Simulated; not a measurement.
# Minibands of GaN/AlN superlattices, part 2 of 4

Wanted: band edges and complex bands along the stacking of GaN/AlN. The crystals are GaN zinc blende(111) and AlN zinc blende(111), on a common net of side 3.111 Å (-3.3 % and +0.0 % against typed lattice constants near PBE's). Layer spacings come from each crystal relaxed along the normal on that net, and the joins take the mean spacing. The stacks are then relaxed. The first steps treat the bulk crystals alone. LDA has lattice constants of its own, so the true strain differs.

LDA DFT, plane waves, PAW files (the session's first sound run).

So far, gap on path (eV): step 3 (band edges, strain -0.0331, crystal GaN zinc blende(111)) 2.03.

### 4. Relaxing along the normal, strain -0.0001, crystal AlN zinc blende(111)

System of this step: AlN. It takes space group F-43m (No. 216, cubic). Conventional cell: a = 4.400 Å, b = 4.400 Å, c = 4.400 Å, α = 90.00°, β = 90.00°, γ = 90.00°. Nearest to Al lie 4 N at 1.91 Å. Nearest to N lie 4 Al at 1.91 Å. Farther neighbours and most contacts between anions are not listed.

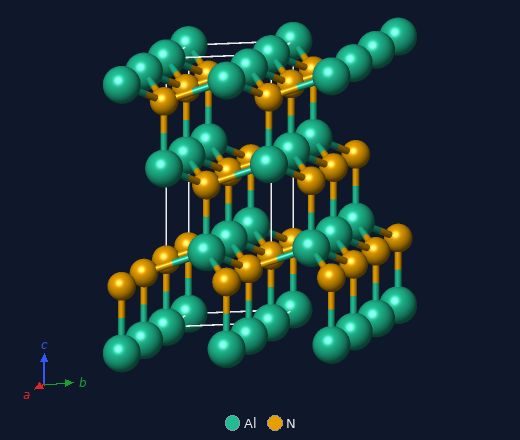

The cell of this step (aluminium teal, nitrogen orange). Bonds to atoms that aren't drawn are left out. 3×2×1 cells are drawn. Some periodic images of atoms are drawn too.

The crystal is held to the common net and relaxed along the normal.

Contents of input.yaml:

```yaml
crystal:
  lattice:
    - [3.111, 0.0, 0.0]
    - [-1.5555, 2.6942050312, 0.0]
    - [0.0, 0.0, 7.6214862278]
  atoms:
    - { symbol: Al, position: [0.0, 0.0, 0.0] }
    - { symbol: "N", position: [0.0, 0.0, 0.25] }
    - { symbol: Al, position: [0.3333333333, 0.6666666667, 0.3333333333] }
    - { symbol: "N", position: [0.3333333333, 0.6666666667, 0.5833333333] }
    - { symbol: Al, position: [0.6666666667, 0.3333333333, 0.6666666667] }
    - { symbol: "N", position: [0.6666666667, 0.3333333333, 0.9166666667] }
kpoints:
  mp_grid: { grid: [8, 8, 4] }
scf:
  occupations: { method: fixed }
  max_iter: 120
hamiltonian:
  xc: lda
output: {}
relax:
  f_tol: 0.01
  max_steps: 40
  cell: { fix: [a, b, angles] }
```

On the command line:

```console
$ dft run input.yaml --threads 4 --pin off --max-ram 8192MiB --backend cpu --events-out ev --progress --plain --runs-dir out
```

Numbers of over 12 decimals in the logs are rounded to 6 here.

The program printed:

```text
[...]
Crystal: 6 atoms, lattice volume = 63.881 Å³
Basis set: ecut = 420 eV, 1249 PW (Γ)
Bands: 18, of which v1, the nominal top of the filled ones, is band 12 counted from 1 (11 counted from 0)
Symmetry: 18 space group operations
[...]
k-points: 35 of 256 (time reversal used)
[...]
SCF iter   1: F=—  HF=-2669.391159 eV  |F-HF|=—  |Δ(HF+E_count)|=         —  Δρ=8.79e-3  dr2=5.71e-2  ethr=1.77e-3  ⟨swp⟩=4.8  Hψ=3022  notcnv=0  defer=129
[...]
SCF iter   6: F=-2669.373822 eV  HF=-2669.373822 eV  |F-HF|=1.14e-10  |Δ(HF+E_count)|=  8.79e-10  Δρ=7.04e-7  dr2=1.84e-10  ethr=8.07e-11  ⟨swp⟩=2.0  Hψ=1729  notcnv=0
SCF 1 converged in 6 iterations: F = -2669.373822 eV  dr2 = 1.84e-10
[...]
relax step   1: F+E_penalty+E_count = -2669.37382164 eV  Δ(F+E_penalty+E_count) = +0.000e0 eV  max|allowed force component| = 1.027e-3 eV/Å  Δτ_max = 0.0000 Å  P = -7.687 GPa  Ω = 63.881 Å³  fix = [a, b, alpha, beta, gamma]  reactions: a -7.665, b -7.665 GPa  (6 SCF iters, dr2 threshold 1.00e-7 eV, accepted)
Crystal: 6 atoms, lattice volume = 63.074 Å³
[...]
SCF iter   5: F=-2669.402016 eV  HF=-2669.402016 eV  |F-HF|=4.91e-10  |Δ(HF+E_count)|=   1.68e-7  Δρ=2.73e-6  dr2=1.76e-9  ethr=2.50e-9  ⟨swp⟩=4.0  Hψ=1647  notcnv=0
SCF 2 converged in 5 iterations: F = -2669.402016 eV  dr2 = 1.76e-9
relax step   2: F+E_penalty+E_count = -2669.40201585 eV  Δ(F+E_penalty+E_count) = -2.819e-2 eV  max|allowed force component| = 4.370e-2 eV/Å  Δτ_max = 0.0058 Å  P = -5.270 GPa  Ω = 63.074 Å³  energy of the carried Pulay correction = +3.341e-3 eV  fix = [a, b, alpha, beta, gamma]  reactions: a -6.688, b -6.688 GPa  (5 SCF iters, dr2 threshold 6.00e-7 eV, accepted)
Crystal: 6 atoms, lattice volume = 62.759 Å³
Basis set: ecut = 420 eV, 1237 PW (Γ)
[...]
SCF iter   4: F=-2669.405598 eV  HF=-2669.405598 eV  |F-HF|=7.86e-8  |Δ(HF+E_count)|=   6.62e-6  Δρ=2.63e-5  dr2=1.99e-7  ethr=2.50e-9  ⟨swp⟩=2.0  Hψ=2035  notcnv=0
SCF 3 converged in 4 iterations: F = -2669.405598 eV  dr2 = 1.99e-7
[...]
relax step   3: F+E_penalty+E_count = -2669.40559819 eV  Δ(F+E_penalty+E_count) = -3.582e-3 eV  max|allowed force component| = 2.879e-2 eV/Å  Δτ_max = 0.0013 Å  P = -4.284 GPa  Ω = 62.759 Å³  energy of the carried Pulay correction = +4.657e-3 eV  fix = [a, b, alpha, beta, gamma]  reactions: a -6.349, b -6.349 GPa  (4 SCF iters, dr2 threshold 6.00e-7 eV, accepted)
[...]
relax step   4: F+E_penalty+E_count = -2669.40567397 eV  Δ(F+E_penalty+E_count) = -7.577e-5 eV  max|allowed force component| = 1.936e-3 eV/Å  Δτ_max = 0.0011 Å  P = -4.280 GPa  Ω = 62.762 Å³  energy of the carried Pulay correction = +4.646e-3 eV  fix = [a, b, alpha, beta, gamma]  reactions: a -6.425, b -6.425 GPa  (3 SCF iters, dr2 threshold 5.90e-8 eV, accepted)
[...]
relax step   5: F+E_penalty+E_count = -2669.40183002 eV  Δ(F+E_penalty+E_count) = +3.844e-3 eV  max|allowed force component| = 1.829e-3 eV/Å  Δτ_max = 0.0000 Å  P = -4.386 GPa  Ω = 62.762 Å³  fix = [a, b, alpha, beta, gamma]  reactions: a -6.489, b -6.489 GPa  stress off target by 1.80e-1 GPa on what of the cell is left free  SCF on the basis re-selected at this cell (its energy is not comparable with the rows above)  (5 SCF iters)
[...]
relax step   6: F+E_penalty+E_count = -2669.40195791 eV  Δ(F+E_penalty+E_count) = -1.279e-4 eV  max|allowed force component| = 1.969e-6 eV/Å  Δτ_max = 0.0002 Å  P = -4.302 GPa  Ω = 62.735 Å³  energy of the carried Pulay correction = +1.114e-4 eV  fix = [a, b, alpha, beta, gamma]  reactions: a -6.452, b -6.452 GPa  (4 SCF iters, dr2 threshold 8.13e-8 eV, accepted)
[...]
SCF iter   4: F=-2669.401829 eV  HF=-2669.401829 eV  |F-HF|=0.00e0  |Δ(HF+E_count)|=  1.15e-10  Δρ=8.61e-8  dr2=1.35e-12  ethr=1.00e-12  ⟨swp⟩=3.0  Hψ=2185  notcnv=0
SCF 7 converged in 4 iterations: F = -2669.401829 eV  dr2 = 1.35e-12
relax step   7: F+E_penalty+E_count = -2669.40182942 eV  Δ(F+E_penalty+E_count) = +1.285e-4 eV  max|allowed force component| = 1.069e-5 eV/Å  Δτ_max = 0.0000 Å  P = -4.304 GPa  Ω = 62.735 Å³  fix = [a, b, alpha, beta, gamma]  reactions: a -6.453, b -6.453 GPa  stress off target by 5.26e-3 GPa on what of the cell is left free  SCF on the basis re-selected at this cell (its energy is not comparable with the rows above)  (4 SCF iters)
[...]
SCF converged after 4 iterations
Free energy (F): -2669.401829 eV
[...]
Internal energy: -2669.401829 eV  (E = F + TS)
E sigma→0 (E₀):  -2669.401829 eV
Fermi energy:    6.738103 eV
[...]
--- Forces (eV/Å), atoms counted from 1 ---
  atom   1  Al     0.00000000     0.00000000    -0.00001515
  atom   2  N      0.00000000    -0.00000000     0.00000623
  atom   3  Al     0.00000000     0.00000000    -0.00001515
  atom   4  N      0.00000000    -0.00000000     0.00000623
  atom   5  Al     0.00000000     0.00000000    -0.00001515
  atom   6  N      0.00000000    -0.00000000     0.00000623
  max |Σ_I F_I| component: 2.68e-5 eV/Å
--- Stress (GPa, compression-positive) ---
       -6.452875       0.000000      -0.000000
        0.000000      -6.452875      -0.000000
       -0.000000      -0.000000      -0.005264
  P = ⅓ Tr σ = -4.3037 GPa (-43.037 kbar)
--- Relaxed structure (5 steps of the walk, 5 accepted, 2 SCFs on fresh bases) ---
[...]
cell:  # Å, volume = 62.7348 Å³
    - [3.111000, 0, 0]
    - [-1.555500, 2.694205, 0]
    - [0, 0, 7.484754]
  atoms:
    - { symbol: Al, position: [-2.59399355011599e-19, 0, -0.000825942] }
    - { symbol: N, position: [2.59399355011599e-19, 0, 0.250826] }
    - { symbol: Al, position: [0.333333, 0.666667, 0.332507] }
    - { symbol: N, position: [0.333333, 0.666667, 0.584159] }
    - { symbol: Al, position: [0.666667, 0.333333, 0.665841] }
    - { symbol: N, position: [0.666667, 0.333333, 0.917493] }
```

Run time: 9.4 s. Hardware: 4 threads of Arm Neoverse N1, shared host; peak memory 0.37 GiB.

The steps of the relaxation:

```
step  energy less that of the first step (eV)  largest force component (eV/Å)  pressure (GPa)  volume (Å³)
   1                                   0.0000                          0.0010           -7.69        63.88
   2                                  -0.0282                          0.0437           -5.27        63.07
   3                                  -0.0318                          0.0288           -4.28        62.76
   4                                  -0.0319                          0.0019           -4.28        62.76
  5*                                  -0.0280                          0.0018           -4.39        62.76
   6                                  -0.0281                          0.0000           -4.30        62.73
  7*                                  -0.0280                          0.0000           -4.30        62.73
```

Relaxation steps marked * repeat the geometry before them on a plane-wave basis chosen anew for their cell, so energy and pressure can jump there.

The run keeps the 18 symmetry operations that it works with, so distortions that break them were not tested.

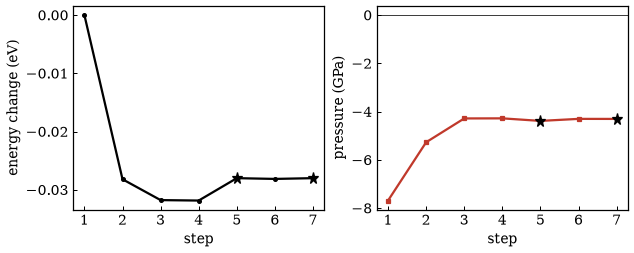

Energy and pressure along the relaxation. Stars mark steps on a basis chosen anew.

```csv
cell as run,before,after,change
a (Å),3.111,3.111,+0.0 %
b (Å),3.111,3.111,+0.0 %
c (Å),7.621,7.485,-1.8 %
volume (Å³/atom),10.65,10.46,-1.8 %
```

Final coordinates:

```xyz
6
Lattice="3.1110 0.0000 0.0000 -1.5555 2.6942 0.0000 0.0000 0.0000 7.4848" Properties=species:S:1:pos:R:3 pbc="T T T"
Al    0.0000    0.0000   -0.0062
N     0.0000    0.0000    1.8774
Al    0.0000    1.7961    2.4887
N     0.0000    1.7961    4.3723
Al    1.5555    0.8981    4.9837
N     1.5555    0.8981    6.8672
```

This step gave:

| Property | Result |
| --- | --- |
| free energy | -2669.4018 eV |
| Fermi energy | 6.738 eV |
| pressure | -4.304 GPa |

The relaxation ends with a largest force component of 1.1e-5 eV/Å.

### 5. Band edges, strain -0.0001, crystal AlN zinc blende(111)

The band edges of the next crystal.

Contents of input.yaml:

```yaml
crystal:
  lattice:
    - [3.111, 0.0, 0.0]
    - [-1.5555, 2.6942050312, 0.0]
    - [0.0, 0.0, 7.4847540593]
  atoms:
    - { symbol: Al, position: [0.0, 0.0, -0.0008259422] }
    - { symbol: "N", position: [0.0, 0.0, 0.2508259422] }
    - { symbol: Al, position: [0.3333333333, 0.6666666667, 0.3325073912] }
    - { symbol: "N", position: [0.3333333333, 0.6666666667, 0.5841592755] }
    - { symbol: Al, position: [0.6666666667, 0.3333333333, 0.6658407245] }
    - { symbol: "N", position: [0.6666666667, 0.3333333333, 0.9174926088] }
kpoints:
  mp_grid: { grid: [12, 12, 4] }
  band_path: { path: [VBM, CBM], npoints: 24 }
scf:
  occupations: { method: fixed }
  max_iter: 120
hamiltonian:
  xc: lda
output:
  eigenvalues: true
checkpoint:
  write: AlN.run
  compress: false
  write_wavefunctions: false
```

The program printed:

```text
[...]
Crystal: 6 atoms, lattice volume = 62.735 Å³
Basis set: ecut = 420 eV, 1237 PW (Γ)
Bands: 18, of which v1, the nominal top of the filled ones, is band 12 counted from 1 (11 counted from 0)
Symmetry: 18 space group operations
[...]
k-points: 69 of 576 (time reversal used)
[...]
SCF iter   1: F=—  HF=-2669.419234 eV  |F-HF|=—  |Δ(HF+E_count)|=         —  Δρ=8.84e-3  dr2=5.61e-2  ethr=1.77e-3  ⟨swp⟩=4.6  Hψ=5952  notcnv=0  defer=256
[...]
SCF iter   6: F=-2669.402034 eV  HF=-2669.402034 eV  |F-HF|=2.18e-10  |Δ(HF+E_count)|=   1.30e-9  Δρ=1.05e-6  dr2=3.80e-10  ethr=8.57e-11  ⟨swp⟩=6.4  Hψ=5823  notcnv=0
SCF 1 converged in 6 iterations: F = -2669.402034 eV  dr2 = 3.80e-10
[...]
SCF converged after 6 iterations
Free energy (F): -2669.402034 eV
[...]
Internal energy: -2669.402034 eV  (E = F + TS)
E sigma→0 (E₀):  -2669.402034 eV
Fermi energy:    6.738026 eV
[...]
--- Band table (eV; the first three rows and the last of 69) ---
  k-point 0: bands = [... 8 lower, 6.1870, 6.5899, 6.5899, 6.7380, 10.8252, 13.4332, 13.4332, 16.9490, ... 2 higher]
  k-point 1: bands = [... 8 lower, 6.3123, 6.3123, 6.5503, 6.5503, 11.2912, 12.9506, 13.6653, 16.5380, ... 2 higher]
  k-point 2: bands = [... 8 lower, 6.4462, 6.4462, 6.4462, 6.4462, 12.1785, 12.1785, 13.7323, 16.3881, ... 2 higher]
  k-point 68: bands = [... 8 lower, 3.7158, 5.0168, 5.0168, 5.0168, 13.0598, 13.0598, 13.0598, 16.6787, ... 2 higher]
```

Wall time 9.1 s (4 threads); peak memory 0.38 GiB.

Numbers from this step:

```
free energy         : -2669.4020 eV
gap on the k-mesh   : 3.137 eV
gap on path         : 3.137 eV, by band count; negative where bands overlap
edge places on path : 0, 1.166 1/A along the path
```

The electronic bands at the labelled points (eV, zero at the Fermi level (highest filled level under fixed occupations); v1 is the highest filled band, c1 the lowest empty one):

| point | v4 | v3 | v2 | v1 | c1 | c2 | c3 |
| --- | --- | --- | --- | --- | --- | --- | --- |
| VBM | -0.55 | -0.15 | -0.15 | 0.00 | 4.09 | 6.70 | 6.70 |
| CBM | -1.63 | -1.63 | -1.00 | -1.00 | 3.14 | 6.95 | 6.95 |

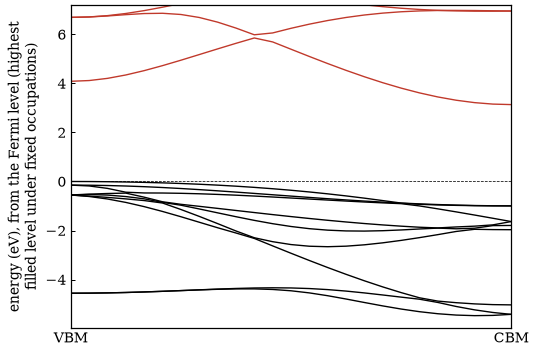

Electronic bands along the path; lines of filled and empty bands in two colours.

The searched edges give 3.14 eV, as on the mesh.

### 6. Relaxation, stack GaN 2 / AlN 4, atomic layers of each crystal 2×4

System of this step: GaN (2) / AlN (4). The cell holds 6 atoms: 3 N, 1 Ga and 2 Al. Its edges and angles: a = 3.111 Å, b = 3.111 Å, c = 7.577 Å, α = 90.0°, β = 90.0°, γ = 120.0°. Regions: 0: GaN, 2 atoms (1 N and 1 Ga); 1: AlN, 4 atoms (2 N and 2 Al). The structure's axis is c.

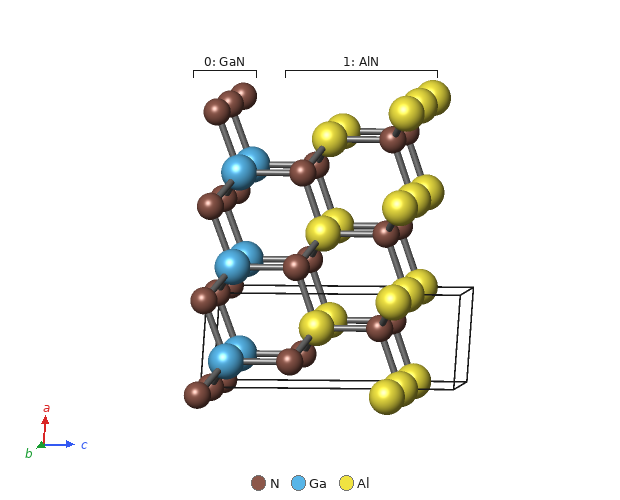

The cell of this step (nitrogen brown, gallium blue, aluminium yellow). Bonds to atoms that aren't drawn are left out. 3×2×1 cells are drawn. Some periodic images of atoms are drawn too.

The stack is relaxed at a fixed cell, since the spacings at the joins were only estimated. The total length stays as laid.

Contents of input.yaml:

```yaml
crystal:
  lattice:
    - [3.111, 0.0, 0.0]
    - [-1.5555, 2.6942050312, 0.0]
    - [0.0, 0.0, 7.5770886828]
  atoms:
    - { symbol: "N", position: [0.0, 0.0, 0.0] }
    - { symbol: Ga, position: [0.3333333333, 0.6666666667, 0.0873869434] }
    - { symbol: "N", position: [0.3333333333, 0.6666666667, 0.3387147717] }
    - { symbol: Al, position: [0.6666666667, 0.3333333333, 0.4194008481] }
    - { symbol: "N", position: [0.6666666667, 0.3333333333, 0.6679860953] }
    - { symbol: Al, position: [0.0, 0.0, 0.7486721718] }
kpoints:
  mp_grid: { grid: [12, 12, 4] }
scf:
  occupations: { method: fixed }
  max_iter: 120
hamiltonian:
  xc: lda
output:
  eigenvalues: false
  forces: true
relax:
  f_tol: 0.02
  max_steps: 40
```

The program printed:

```text
settings of this run that can trade accuracy for cost: output.eigenvalues: false. Do not mix this run's numbers with those of runs without the same settings; the input reference describes each key
[...]
Crystal: 6 atoms, lattice volume = 63.509 Å³
Basis set: ecut = 420 eV, 1249 PW (Γ)
Bands: 23, of which v1, the nominal top of the filled ones, is band 17 counted from 1 (16 counted from 0)
Symmetry: 6 space group operations
[...]
k-points: 69 of 576 (time reversal used)
[...]
SCF iter   1: F=—  HF=-5861.687670 eV  |F-HF|=—  |Δ(HF+E_count)|=         —  Δρ=1.03e-2  dr2=7.75e-2  ethr=1.77e-3  ⟨swp⟩=4.7  Hψ=6554  notcnv=0  defer=266
[...]
SCF iter   6: F=-5861.663855 eV  HF=-5861.663856 eV  |F-HF|=8.21e-7  |Δ(HF+E_count)|=   1.74e-6  Δρ=4.00e-5  dr2=1.14e-6  ethr=1.98e-8  ⟨swp⟩=4.0  Hψ=5092  notcnv=0
SCF 1 converged in 6 iterations: F = -5861.663855 eV  dr2 = 1.14e-6
[...]
relax step   1: F+E_penalty+E_count = -5861.66385514 eV  Δ(F+E_penalty+E_count) = +0.000e0 eV  max|allowed force component| = 6.202e-1 eV/Å  Δτ_max = 0.0000 Å  (6 SCF iters, dr2 threshold 1.00e-5 eV, accepted)
[...]
SCF iter   5: F=-5861.676960 eV  HF=-5861.676961 eV  |F-HF|=3.06e-7  |Δ(HF+E_count)|=   2.72e-6  Δρ=5.77e-5  dr2=1.07e-6  ethr=4.67e-8  ⟨swp⟩=4.0  Hψ=4593  notcnv=0
SCF 2 converged in 5 iterations: F = -5861.676960 eV  dr2 = 1.07e-6
relax step   2: F+E_penalty+E_count = -5861.67696045 eV  Δ(F+E_penalty+E_count) = -1.311e-2 eV  max|allowed force component| = 3.046e-1 eV/Å  Δτ_max = 0.0140 Å  (5 SCF iters, dr2 threshold 2.40e-5 eV, accepted)
SCF iter   1: F=—  HF=-5861.682212 eV  |F-HF|=—  |Δ(HF+E_count)|=         —  Δρ=1.90e-3  dr2=3.12e-3  ethr=7.64e-5  ⟨swp⟩=3.0  Hψ=3686  notcnv=0  defer=69
[...]
SCF iter   5: F=-5861.681284 eV  HF=-5861.681285 eV  |F-HF|=2.09e-7  |Δ(HF+E_count)|=   3.19e-6  Δρ=5.72e-5  dr2=1.06e-6  ethr=1.71e-8  ⟨swp⟩=4.8  Hψ=4910  notcnv=0
SCF 3 converged in 5 iterations: F = -5861.681284 eV  dr2 = 1.06e-6
relax step   3: F+E_penalty+E_count = -5861.68128446 eV  Δ(F+E_penalty+E_count) = -4.324e-3 eV  max|allowed force component| = 2.224e-2 eV/Å  Δτ_max = 0.0120 Å  (5 SCF iters, dr2 threshold 5.80e-6 eV, accepted)
SCF iter   1: F=—  HF=-5861.681304 eV  |F-HF|=—  |Δ(HF+E_count)|=         —  Δρ=1.05e-4  dr2=5.56e-6  ethr=3.75e-7  ⟨swp⟩=2.1  Hψ=3574  notcnv=0  defer=69
[...]
SCF iter   4: F=-5861.681300 eV  HF=-5861.681300 eV  |F-HF|=4.28e-8  |Δ(HF+E_count)|=   3.57e-8  Δρ=1.05e-5  dr2=6.38e-8  ethr=2.94e-10  ⟨swp⟩=3.0  Hψ=5920  notcnv=0
SCF 4 converged in 4 iterations: F = -5861.681300 eV  dr2 = 6.38e-8
relax step   4: F+E_penalty+E_count = -5861.68130029 eV  Δ(F+E_penalty+E_count) = -1.583e-5 eV  max|allowed force component| = 5.119e-3 eV/Å  Δτ_max = 0.0008 Å  (4 SCF iters, accepted)
SCF converged after 4 iterations
Free energy (F): -5861.681300 eV
[...]
Internal energy: -5861.681300 eV  (E = F + TS)
E sigma→0 (E₀):  -5861.681300 eV
Fermi energy:    8.030305 eV
[...]
--- Forces (eV/Å), atoms counted from 1 ---
  atom   1  N      0.00000000    -0.00000000     0.00462887
  atom   2  Ga     0.00000000     0.00000000    -0.00508787
  atom   3  N      0.00000000    -0.00000000     0.00442484
  atom   4  Al    -0.00000000     0.00000000    -0.00471409
  atom   5  N      0.00000000    -0.00000000     0.00296824
  atom   6  Al     0.00000000     0.00000000    -0.00203131
  max |Σ_I F_I| component: 1.89e-4 eV/Å
--- Relaxed structure (4 steps of the walk, 4 accepted, 0 SCFs on fresh bases) ---
  F+E_penalty+E_count = -5861.68130029 eV   max|allowed force component| = 5.119e-3 eV/Å
  atoms:
    - { symbol: N, position: [-1.0729220352896814e-18, 0, -0.00343626] }
    - { symbol: Ga, position: [0.333333, 0.666667, 0.085506] }
    - { symbol: N, position: [0.333333, 0.666667, 0.341379] }
    - { symbol: Al, position: [0.666667, 0.333333, 0.420366] }
    - { symbol: N, position: [0.666667, 0.333333, 0.669018] }
    - { symbol: Al, position: [2.0488398421837272e-19, 0, 0.749328] }
[...]
```

Elapsed: 12 s, on 4 threads; peak memory 0.44 GiB; 44 s of CPU time.

Step by step:

```
step  energy less that of the first step (eV)  largest force component (eV/Å)
   1                                   0.0000                          0.6202
   2                                  -0.0131                          0.3046
   3                                  -0.0174                          0.0222
   4                                  -0.0174                          0.0051
```

The run keeps the 6 symmetry operations that it works with, so distortions that break them were not tested.

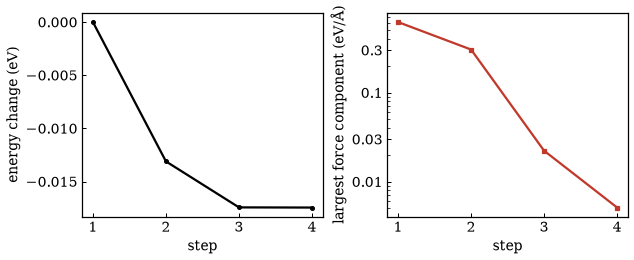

Energy and largest force along the relaxation.

The atoms that moved most (Å):

```
atom     dx     dy      dz  length
  N1  0.000  0.000  -0.026   0.026
  N3  0.000  0.000   0.020   0.020
 Ga2  0.000  0.000  -0.014   0.014
  N5  0.000  0.000   0.008   0.008
 Al4  0.000  0.000   0.007   0.007
```

Final coordinates:

```xyz
6
Lattice="3.1110 0.0000 0.0000 -1.5555 2.6942 0.0000 0.0000 0.0000 7.5771" Properties=species:S:1:pos:R:3 pbc="T T T"
N     0.0000    0.0000   -0.0260
Ga    0.0000    1.7961    0.6479
N     0.0000    1.7961    2.5867
Al    1.5555    0.8981    3.1852
N     1.5555    0.8981    5.0692
Al    0.0000    0.0000    5.6777
```

This step gave:

| Property | Result |
| --- | --- |
| free energy | -5861.6813 eV |
| Fermi energy | 8.030 eV |

The largest force component on a free atom ends at 0.0051 eV/Å.

(Part 2 of 4 ends here.)

[Logs are printed without paths, hosts, clocks, repeated set-up lines and the standing remarks that a program may print on its own settings, such as how far it seeks lower states.]

[Hosts, paths, dates, database ids (printed as entryN), source tags and the programs' standing remarks are cut or masked in the printed files.]
